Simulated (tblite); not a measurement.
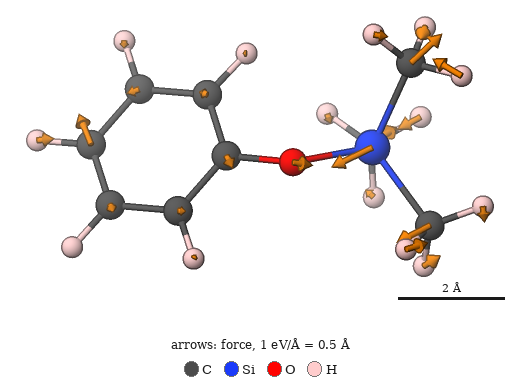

Starting geometry of C9H14OSi with the computed forces as orange arrows. Style: ball-and-stick. Shown at a tilt.

These are results of tblite 0.8.0, GFN2-xTB geometry optimisation, gas phase, not measurements. 

> What follows when this structure is relaxed?

It isn't relaxed: the largest force vector, on the Si atom, is 1.78 eV/Å. The final displacements have little in common with the starting forces (cosine between the two patterns 0.14). An H atom moves most after the best rigid fit: 1.08 Å. Largest moves by element: H 1.08 Å, O 0.77 Å, C 0.45 Å, Si 0.23 Å. Among the contacts that change: C–Si 1.853 → 1.910 Å, O–Si 1.690 → 1.642 Å, C–H 1.128 → 1.085 Å, C–C 1.404 → 1.384 Å. Bond angles that change, for instance: H–C–H 116.6° → 107.8°, C–Si–C 105.2° → 111.7°, C–Si–O 106.6° → 100.9°. Among other motions, torsion angles change about O–Si by about 45°, C–O by about 40°, C–Si by about 40°. Over 131 geometry steps the energy falls by 11.4 kcal/mol. Cost: 2.1 s on 2 threads of Intel(R) Xeon(R) Platinum 8259CL CPU @ 2.50GHz, with other jobs on the host.
